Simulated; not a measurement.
**ZrH2Cl2O2: molecular dynamics (part 1 of 3)**

System: ZrH2Cl2O2.
Method: RKS PBE/def2-SVP.

It belongs to a series of runs on one base structure; here: dynamics from the start. Figures and captions count atoms from 1; the log counts them from 0 in places.

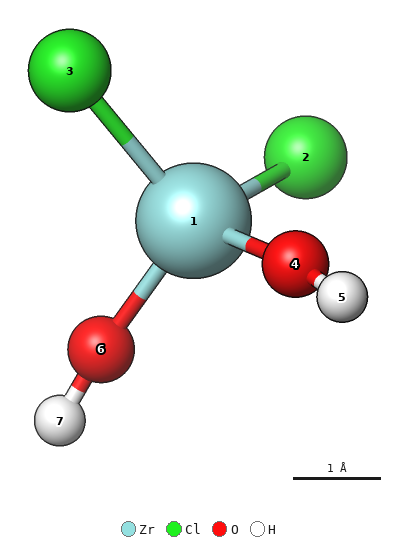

Figure 1. The starting structure (ball-and-stick view, seen at a tilt; atoms are numbered from 1 in the order of the input). Sticks mark near contacts. Bond lengths as drawn: Cl–Zr 2.38 Å, H–O 0.97 Å and O–Zr 1.91 Å.

The input:
```yaml
crystal:
  periodic: [false, false, false]
  atoms:
    - { symbol: Zr, position_ang: [-0.056854, -0.043482, 0.135183] }
    - { symbol: Cl, position_ang: [0.10589, 0.285806, 2.48219] }
    - { symbol: Cl, position_ang: [2.095526, -0.017895, -0.869759] }
    - { symbol: O, position_ang: [-1.104924, 1.364726, -0.614412] }
    - { symbol: H, position_ang: [-1.722885, 1.978216, -1.03562] }
    - { symbol: O, position_ang: [-0.872203, -1.73724, -0.195587] }
    - { symbol: H, position_ang: [-1.38055, -2.526532, -0.428394] }
basis:
  gaussian: { orbitals: def2-SVP }
hamiltonian:
  xc: pbe
md:
  timestep: 0.25
  n_steps: 102
  ensemble: nve
  temperature: 1000.0
  initial_velocities: maxwell_boltzmann
  seed: 635060
```

Command:
```bash
dft run input.yaml --threads 2 --pin off --max-ram 3072MiB --backend cpu --events-out ev --progress --plain --runs-dir out
```

Log:
```
Engine: dft, x86_64-unknown-linux-gnu
Functional definition: PBE
  parameter kappa = 0.804
  parameter beta = 0.06672455060314922
  exchange = pbe_x(kappa = kappa, mu = beta*pi^2/3)
  correlation = pbe_c(beta = beta)
1070 factors; their error is unknown
mean field evaluation 1: about -30423.1820 eV, gradient 8.3e1 eV
mean field evaluation 2: about -30241.6234 eV, gradient 2.8e2 eV
mean field evaluation 4: about -30433.7286 eV, gradient 2.5e1 eV
mean field evaluation 8: about -30435.4556 eV, gradient 1.0e-1 eV
mean field evaluation 16: about -30435.4167 eV, gradient 1.2e-4 eV
mean field -30435.41670475 eV, -1118.4809340333 hartree, gradient 4.3e-5 eV, S^2 0.000000; 0 other end points of the search recorded, 0 dependent functions left out
the calculation of the forces begins
reference -30435.41678944 eV, -1118.4809371456 hartree; 32, 32 occupied and 73, 73 virtual orbitals, 1070 factors
md step     0: t =     0.00 fs  T =  1000.0 K  F+E_penalty+E_count = -30435.41670475 eV  E_kin = 0.646300 eV  conserved = -30434.77040476 eV  (28 SCF iters)
these checks for a lower state are left out or cut short: starts, cluster_reference, orbital_swaps, neighbouring_geometries, increment
1070 factors; their error is unknown
mean field -30435.41384694 eV, -1118.4808290108 hartree, gradient 1.0e-5 eV, S^2 0.000000; 0 other end points of the search recorded, 0 dependent functions left out
the calculation of the forces begins
reference -30435.41393158 eV, -1118.4808321212 hartree; 32, 32 occupied and 73, 73 virtual orbitals, 1070 factors
md step     1: t =     0.25 fs  T =   995.6 K  F+E_penalty+E_count = -30435.41384694 eV  E_kin = 0.643470 eV  conserved = -30434.77037740 eV  (30 SCF iters)
[... from here on the SCF iterations and repeated set-up lines of each step are left out, up to the last step ...]
md step     2: t =     0.50 fs  T =   983.0 K  F+E_penalty+E_count = -30435.40564994 eV  E_kin = 0.635336 eV  conserved = -30434.77031422 eV  (29 SCF iters)
md step     3: t =     0.75 fs  T =   963.7 K  F+E_penalty+E_count = -30435.39309174 eV  E_kin = 0.622865 eV  conserved = -30434.77022677 eV  (29 SCF iters)
md step     4: t =     1.00 fs  T =   939.8 K  F+E_penalty+E_count = -30435.37754530 eV  E_kin = 0.607418 eV  conserved = -30434.77012733 eV  (29 SCF iters)
md step     5: t =     1.25 fs  T =   913.8 K  F+E_penalty+E_count = -30435.36058580 eV  E_kin = 0.590559 eV  conserved = -30434.77002685 eV  (29 SCF iters)
md step     6: t =     1.50 fs  T =   887.9 K  F+E_penalty+E_count = -30435.34381210 eV  E_kin = 0.573876 eV  conserved = -30434.76993581 eV  (30 SCF iters)
md step     7: t =     1.75 fs  T =   864.7 K  F+E_penalty+E_count = -30435.32868967 eV  E_kin = 0.558829 eV  conserved = -30434.76986036 eV  (29 SCF iters)
md step     8: t =     2.00 fs  T =   845.8 K  F+E_penalty+E_count = -30435.31643373 eV  E_kin = 0.546628 eV  conserved = -30434.76980615 eV  (28 SCF iters)
md step     9: t =     2.25 fs  T =   832.7 K  F+E_penalty+E_count = -30435.30791939 eV  E_kin = 0.538143 eV  conserved = -30434.76977655 eV  (29 SCF iters)
md step    10: t =     2.50 fs  T =   826.0 K  F+E_penalty+E_count = -30435.30362522 eV  E_kin = 0.533852 eV  conserved = -30434.76977324 eV  (29 SCF iters)
md step    11: t =     2.75 fs  T =   825.9 K  F+E_penalty+E_count = -30435.30360462 eV  E_kin = 0.533808 eV  conserved = -30434.76979662 eV  (28 SCF iters)
md step    12: t =     3.00 fs  T =   831.9 K  F+E_penalty+E_count = -30435.30748213 eV  E_kin = 0.537637 eV  conserved = -30434.76984486 eV  (29 SCF iters)
md step    13: t =     3.25 fs  T =   842.6 K  F+E_penalty+E_count = -30435.31447850 eV  E_kin = 0.544563 eV  conserved = -30434.76991545 eV  (30 SCF iters)
md step    14: t =     3.50 fs  T =   856.3 K  F+E_penalty+E_count = -30435.32345991 eV  E_kin = 0.553457 eV  conserved = -30434.77000305 eV  (31 SCF iters)
md step    15: t =     3.75 fs  T =   871.0 K  F+E_penalty+E_count = -30435.33302195 eV  E_kin = 0.562920 eV  conserved = -30434.77010149 eV  (31 SCF iters)
md step    16: t =     4.00 fs  T =   884.1 K  F+E_penalty+E_count = -30435.34160172 eV  E_kin = 0.571401 eV  conserved = -30434.77020071 eV  (31 SCF iters)
md step    17: t =     4.25 fs  T =   893.3 K  F+E_penalty+E_count = -30435.34762946 eV  E_kin = 0.577340 eV  conserved = -30434.77028994 eV  (30 SCF iters)
md step    18: t =     4.50 fs  T =   896.4 K  F+E_penalty+E_count = -30435.34970489 eV  E_kin = 0.579348 eV  conserved = -30434.77035710 eV  (30 SCF iters)
md step    19: t =     4.75 fs  T =   891.8 K  F+E_penalty+E_count = -30435.34679009 eV  E_kin = 0.576400 eV  conserved = -30434.77038987 eV  (30 SCF iters)
md step    20: t =     5.00 fs  T =   878.9 K  F+E_penalty+E_count = -30435.33839594 eV  E_kin = 0.568017 eV  conserved = -30434.77037871 eV  (30 SCF iters)
md step    21: t =     5.25 fs  T =   857.8 K  F+E_penalty+E_count = -30435.32472571 eV  E_kin = 0.554406 eV  conserved = -30434.77031982 eV  (30 SCF iters)
md step    22: t =     5.50 fs  T =   830.1 K  F+E_penalty+E_count = -30435.30673392 eV  E_kin = 0.536518 eV  conserved = -30434.77021607 eV  (30 SCF iters)
md step    23: t =     5.75 fs  T =   798.4 K  F+E_penalty+E_count = -30435.28606812 eV  E_kin = 0.515988 eV  conserved = -30434.77008005 eV  (31 SCF iters)
md step    24: t =     6.00 fs  T =   765.8 K  F+E_penalty+E_count = -30435.26486790 eV  E_kin = 0.494935 eV  conserved = -30434.76993263 eV  (30 SCF iters)
md step    25: t =     6.25 fs  T =   735.9 K  F+E_penalty+E_count = -30435.24543734 eV  E_kin = 0.475637 eV  conserved = -30434.76980003 eV  (30 SCF iters)
md step    26: t =     6.50 fs  T =   711.9 K  F+E_penalty+E_count = -30435.22984094 eV  E_kin = 0.460133 eV  conserved = -30434.76970767 eV  (30 SCF iters)
md step    27: t =     6.75 fs  T =   696.0 K  F+E_penalty+E_count = -30435.21951109 eV  E_kin = 0.449837 eV  conserved = -30434.76967422 eV  (29 SCF iters)
md step    28: t =     7.00 fs  T =   688.9 K  F+E_penalty+E_count = -30435.21496323 eV  E_kin = 0.445257 eV  conserved = -30434.76970659 eV  (28 SCF iters)
md step    29: t =     7.25 fs  T =   689.9 K  F+E_penalty+E_count = -30435.21569429 eV  E_kin = 0.445897 eV  conserved = -30434.76979708 eV  (28 SCF iters)
md step    30: t =     7.50 fs  T =   696.8 K  F+E_penalty+E_count = -30435.22029513 eV  E_kin = 0.450368 eV  conserved = -30434.76992666 eV  (30 SCF iters)
md step    31: t =     7.75 fs  T =   706.6 K  F+E_penalty+E_count = -30435.22674124 eV  E_kin = 0.456671 eV  conserved = -30434.77006993 eV  (30 SCF iters)
md step    32: t =     8.00 fs  T =   715.7 K  F+E_penalty+E_count = -30435.23278439 eV  E_kin = 0.462583 eV  conserved = -30434.77020129 eV  (30 SCF iters)
md step    33: t =     8.25 fs  T =   721.1 K  F+E_penalty+E_count = -30435.23634942 eV  E_kin = 0.466049 eV  conserved = -30434.77030072 eV  (30 SCF iters)
md step    34: t =     8.50 fs  T =   720.2 K  F+E_penalty+E_count = -30435.23585123 eV  E_kin = 0.465495 eV  conserved = -30434.77035585 eV  (30 SCF iters)
md step    35: t =     8.75 fs  T =   711.8 K  F+E_penalty+E_count = -30435.23038745 eV  E_kin = 0.460023 eV  conserved = -30434.77036398 eV  (29 SCF iters)
md step    36: t =     9.00 fs  T =   695.4 K  F+E_penalty+E_count = -30435.21979179 eV  E_kin = 0.449462 eV  conserved = -30434.77032946 eV  (29 SCF iters)
md step    37: t =     9.25 fs  T =   672.0 K  F+E_penalty+E_count = -30435.20457333 eV  E_kin = 0.434311 eV  conserved = -30434.77026213 eV  (31 SCF iters)
md step    38: t =     9.50 fs  T =   643.0 K  F+E_penalty+E_count = -30435.18577376 eV  E_kin = 0.415601 eV  conserved = -30434.77017302 eV  (31 SCF iters)
md step    39: t =     9.75 fs  T =   610.7 K  F+E_penalty+E_count = -30435.16478848 eV  E_kin = 0.394714 eV  conserved = -30434.77007440 eV  (31 SCF iters)
md step    40: t =    10.00 fs  T =   577.4 K  F+E_penalty+E_count = -30435.14317656 eV  E_kin = 0.373200 eV  conserved = -30434.76997673 eV  (30 SCF iters)
md step    41: t =    10.25 fs  T =   545.6 K  F+E_penalty+E_count = -30435.12248939 eV  E_kin = 0.352600 eV  conserved = -30434.76988949 eV  (30 SCF iters)
md step    42: t =    10.50 fs  T =   517.3 K  F+E_penalty+E_count = -30435.10412403 eV  E_kin = 0.334305 eV  conserved = -30434.76981916 eV  (30 SCF iters)
md step    43: t =    10.75 fs  T =   494.3 K  F+E_penalty+E_count = -30435.08921213 eV  E_kin = 0.319442 eV  conserved = -30434.76977052 eV  (30 SCF iters)
md step    44: t =    11.00 fs  T =   477.8 K  F+E_penalty+E_count = -30435.07853954 eV  E_kin = 0.308793 eV  conserved = -30434.76974648 eV  (30 SCF iters)
md step    45: t =    11.25 fs  T =   468.4 K  F+E_penalty+E_count = -30435.07249630 eV  E_kin = 0.302748 eV  conserved = -30434.76974839 eV  (29 SCF iters)
md step    46: t =    11.50 fs  T =   466.2 K  F+E_penalty+E_count = -30435.07105343 eV  E_kin = 0.301277 eV  conserved = -30434.76977613 eV  (30 SCF iters)
md step    47: t =    11.75 fs  T =   470.3 K  F+E_penalty+E_count = -30435.07376540 eV  E_kin = 0.303937 eV  conserved = -30434.76982807 eV  (30 SCF iters)
md step    48: t =    12.00 fs  T =   479.5 K  F+E_penalty+E_count = -30435.07979809 eV  E_kin = 0.309897 eV  conserved = -30434.76990086 eV  (29 SCF iters)
md step    49: t =    12.25 fs  T =   492.0 K  F+E_penalty+E_count = -30435.08798446 eV  E_kin = 0.317995 eV  conserved = -30434.76998942 eV  (29 SCF iters)
md step    50: t =    12.50 fs  T =   505.7 K  F+E_penalty+E_count = -30435.09691027 eV  E_kin = 0.326823 eV  conserved = -30434.77008682 eV  (30 SCF iters)
md step    51: t =    12.75 fs  T =   518.1 K  F+E_penalty+E_count = -30435.10503162 eV  E_kin = 0.334848 eV  conserved = -30434.77018383 eV  (29 SCF iters)
md step    52: t =    13.00 fs  T =   526.9 K  F+E_penalty+E_count = -30435.11082478 eV  E_kin = 0.340556 eV  conserved = -30434.77026920 eV  (29 SCF iters)
md step    53: t =    13.25 fs  T =   530.1 K  F+E_penalty+E_count = -30435.11296252 eV  E_kin = 0.342631 eV  conserved = -30434.77033113 eV  (29 SCF iters)
md step    54: t =    13.50 fs  T =   526.3 K  F+E_penalty+E_count = -30435.11050098 eV  E_kin = 0.340143 eV  conserved = -30434.77035837 eV  (30 SCF iters)
md step    55: t =    13.75 fs  T =   514.8 K  F+E_penalty+E_count = -30435.10305363 eV  E_kin = 0.332711 eV  conserved = -30434.77034230 eV  (31 SCF iters)
md step    56: t =    14.00 fs  T =   496.1 K  F+E_penalty+E_count = -30435.09091844 eV  E_kin = 0.320639 eV  conserved = -30434.77027980 eV  (30 SCF iters)
md step    57: t =    14.25 fs  T =   471.8 K  F+E_penalty+E_count = -30435.07511824 eV  E_kin = 0.304943 eV  conserved = -30434.77017545 eV  (29 SCF iters)
md step    58: t =    14.50 fs  T =   444.5 K  F+E_penalty+E_count = -30435.05732157 eV  E_kin = 0.287279 eV  conserved = -30434.77004252 eV  (30 SCF iters)
md step    59: t =    14.75 fs  T =   417.3 K  F+E_penalty+E_count = -30435.03962961 eV  E_kin = 0.269728 eV  conserved = -30434.76990201 eV  (30 SCF iters)
md step    60: t =    15.00 fs  T =   393.7 K  F+E_penalty+E_count = -30435.02424760 eV  E_kin = 0.254469 eV  conserved = -30434.76977901 eV  (30 SCF iters)
md step    61: t =    15.25 fs  T =   376.6 K  F+E_penalty+E_count = -30435.01309610 eV  E_kin = 0.243399 eV  conserved = -30434.76969723 eV  (30 SCF iters)
md step    62: t =    15.50 fs  T =   367.9 K  F+E_penalty+E_count = -30435.00744672 eV  E_kin = 0.237774 eV  conserved = -30434.76967301 eV  (29 SCF iters)
md step    63: t =    15.75 fs  T =   368.2 K  F+E_penalty+E_count = -30435.00767207 eV  E_kin = 0.237961 eV  conserved = -30434.76971091 eV  (30 SCF iters)
md step    64: t =    16.00 fs  T =   376.6 K  F+E_penalty+E_count = -30435.01317584 eV  E_kin = 0.243373 eV  conserved = -30434.76980258 eV  (30 SCF iters)
md step    65: t =    16.25 fs  T =   390.8 K  F+E_penalty+E_count = -30435.02252042 eV  E_kin = 0.252591 eV  conserved = -30434.76992918 eV  (31 SCF iters)
md step    66: t =    16.50 fs  T =   407.9 K  F+E_penalty+E_count = -30435.03371538 eV  E_kin = 0.263649 eV  conserved = -30434.77006643 eV  (30 SCF iters)
md step    67: t =    16.75 fs  T =   424.6 K  F+E_penalty+E_count = -30435.04459075 eV  E_kin = 0.274400 eV  conserved = -30434.77019074 eV  (31 SCF iters)
md step    68: t =    17.00 fs  T =   437.7 K  F+E_penalty+E_count = -30435.05316540 eV  E_kin = 0.282882 eV  conserved = -30434.77028360 eV  (30 SCF iters)
md step    69: t =    17.25 fs  T =   445.0 K  F+E_penalty+E_count = -30435.05793796 eV  E_kin = 0.287603 eV  conserved = -30434.77033448 eV  (31 SCF iters)
md step    70: t =    17.50 fs  T =   445.2 K  F+E_penalty+E_count = -30435.05805794 eV  E_kin = 0.287717 eV  conserved = -30434.77034102 eV  (31 SCF iters)
md step    71: t =    17.75 fs  T =   438.0 K  F+E_penalty+E_count = -30435.05337067 eV  E_kin = 0.283063 eV  conserved = -30434.77030770 eV  (31 SCF iters)
md step    72: t =    18.00 fs  T =   424.1 K  F+E_penalty+E_count = -30435.04435576 eV  E_kin = 0.274112 eV  conserved = -30434.77024327 eV  (30 SCF iters)
md step    73: t =    18.25 fs  T =   405.1 K  F+E_penalty+E_count = -30435.03199385 eV  E_kin = 0.261835 eV  conserved = -30434.77015880 eV  (30 SCF iters)
md step    74: t =    18.50 fs  T =   383.0 K  F+E_penalty+E_count = -30435.01759614 eV  E_kin = 0.247531 eV  conserved = -30434.77006533 eV  (30 SCF iters)
md step    75: t =    18.75 fs  T =   360.0 K  F+E_penalty+E_count = -30435.00262834 eV  E_kin = 0.232655 eV  conserved = -30434.76997316 eV  (30 SCF iters)
md step    76: t =    19.00 fs  T =   338.3 K  F+E_penalty+E_count = -30434.98854777 eV  E_kin = 0.218657 eV  conserved = -30434.76989080 eV  (30 SCF iters)
md step    77: t =    19.25 fs  T =   320.0 K  F+E_penalty+E_count = -30434.97666659 eV  E_kin = 0.206842 eV  conserved = -30434.76982454 eV  (30 SCF iters)
md step    78: t =    19.50 fs  T =   306.8 K  F+E_penalty+E_count = -30434.96804571 eV  E_kin = 0.198267 eV  conserved = -30434.76977892 eV  (31 SCF iters)
md step    79: t =    19.75 fs  T =   299.6 K  F+E_penalty+E_count = -30434.96341837 eV  E_kin = 0.193662 eV  conserved = -30434.76975680 eV  (30 SCF iters)
md step    80: t =    20.00 fs  T =   299.2 K  F+E_penalty+E_count = -30434.96314196 eV  E_kin = 0.193382 eV  conserved = -30434.76975955 eV  (30 SCF iters)
md step    81: t =    20.25 fs  T =   305.4 K  F+E_penalty+E_count = -30434.96717536 eV  E_kin = 0.197388 eV  conserved = -30434.76978694 eV  (30 SCF iters)
md step    82: t =    20.50 fs  T =   317.6 K  F+E_penalty+E_count = -30434.97508125 eV  E_kin = 0.205244 eV  conserved = -30434.76983749 eV  (30 SCF iters)
md step    83: t =    20.75 fs  T =   334.4 K  F+E_penalty+E_count = -30434.98605257 eV  E_kin = 0.216144 eV  conserved = -30434.76990810 eV  (31 SCF iters)
md step    84: t =    21.00 fs  T =   354.3 K  F+E_penalty+E_count = -30434.99896569 eV  E_kin = 0.228972 eV  conserved = -30434.76999403 eV  (31 SCF iters)
md step    85: t =    21.25 fs  T =   375.0 K  F+E_penalty+E_count = -30435.01246182 eV  E_kin = 0.242374 eV  conserved = -30434.77008819 eV  (31 SCF iters)
md step    86: t =    21.50 fs  T =   394.4 K  F+E_penalty+E_count = -30435.02506040 eV  E_kin = 0.254878 eV  conserved = -30434.77018194 eV  (31 SCF iters)
md step    87: t =    21.75 fs  T =   410.1 K  F+E_penalty+E_count = -30435.03530144 eV  E_kin = 0.265036 eV  conserved = -30434.77026498 eV  (31 SCF iters)
md step    88: t =    22.00 fs  T =   420.2 K  F+E_penalty+E_count = -30435.04191170 eV  E_kin = 0.271586 eV  conserved = -30434.77032578 eV  (30 SCF iters)
md step    89: t =    22.25 fs  T =   423.4 K  F+E_penalty+E_count = -30435.04398229 eV  E_kin = 0.273628 eV  conserved = -30434.77035384 eV  (30 SCF iters)
md step    90: t =    22.50 fs  T =   419.0 K  F+E_penalty+E_count = -30435.04113164 eV  E_kin = 0.270790 eV  conserved = -30434.77034119 eV  (30 SCF iters)
md step    91: t =    22.75 fs  T =   407.5 K  F+E_penalty+E_count = -30435.03362407 eV  E_kin = 0.263339 eV  conserved = -30434.77028503 eV  (31 SCF iters)
md step    92: t =    23.00 fs  T =   390.2 K  F+E_penalty+E_count = -30435.02240669 eV  E_kin = 0.252217 eV  conserved = -30434.77018929 eV  (30 SCF iters)
md step    93: t =    23.25 fs  T =   369.8 K  F+E_penalty+E_count = -30435.00903672 eV  E_kin = 0.238970 eV  conserved = -30434.77006623 eV  (30 SCF iters)
md step    94: t =    23.50 fs  T =   349.0 K  F+E_penalty+E_count = -30434.99548488 eV  E_kin = 0.225550 eV  conserved = -30434.76993497 eV  (29 SCF iters)
md step    95: t =    23.75 fs  T =   331.1 K  F+E_penalty+E_count = -30434.98383438 eV  E_kin = 0.214016 eV  conserved = -30434.76981839 eV  (31 SCF iters)
md step    96: t =    24.00 fs  T =   319.0 K  F+E_penalty+E_count = -30434.97592519 eV  E_kin = 0.206187 eV  conserved = -30434.76973814 eV  (31 SCF iters)
md step    97: t =    24.25 fs  T =   314.6 K  F+E_penalty+E_count = -30434.97301895 eV  E_kin = 0.203309 eV  conserved = -30434.76970949 eV  (30 SCF iters)
md step    98: t =    24.50 fs  T =   318.5 K  F+E_penalty+E_count = -30434.97556386 eV  E_kin = 0.205826 eV  conserved = -30434.76973741 eV  (29 SCF iters)
md step    99: t =    24.75 fs  T =   330.0 K  F+E_penalty+E_count = -30434.98311764 eV  E_kin = 0.213302 eV  conserved = -30434.76981544 eV  (30 SCF iters)
md step   100: t =    25.00 fs  T =   347.4 K  F+E_penalty+E_count = -30434.99444587 eV  E_kin = 0.224518 eV  conserved = -30434.76992774 eV  (30 SCF iters)
md step   101: t =    25.25 fs  T =   367.8 K  F+E_penalty+E_count = -30435.00776628 eV  E_kin = 0.237713 eV  conserved = -30434.77005312 eV  (30 SCF iters)
these checks for a lower state are left out or cut short: starts, cluster_reference, orbital_swaps, neighbouring_geometries, increment
1070 factors; their error is unknown
mean field evaluation 832: about -30435.0211 eV, gradient 1.2e-5 eV
mean field -30435.02107633 eV, -1118.4663949569 hartree, gradient 1.2e-5 eV, S^2 0.000000; 0 other end points of the search recorded, 0 dependent functions left out
the calculation of the forces begins
reference -30435.02115983 eV, -1118.4663980256 hartree; 32, 32 occupied and 73, 73 virtual orbitals, 1070 factors
1070 factors; their error is unknown
mean field -30435.02107633 eV, -1118.4663949569 hartree, gradient 1.2e-5 eV, S^2 0.000000; 1 other end points of the search recorded, 0 dependent functions left out
the calculation of the forces begins
reference -30435.02115983 eV, -1118.4663980256 hartree; 32, 32 occupied and 73, 73 virtual orbitals, 1070 factors
md step   102: t =    25.50 fs  T =   388.2 K  F+E_penalty+E_count = -30435.02107633 eV  E_kin = 0.250906 eV  conserved = -30434.77017016 eV  (30 SCF iters)
```

The PBE/def2-SVP dynamics run behind this (7 atoms in its input) took 2.6 min of wall time on 2 threads of Intel Xeon Platinum 8488C (Sapphire Rapids), with a peak memory of 0.17 GiB. The host was shared with other jobs. The program was a development build.
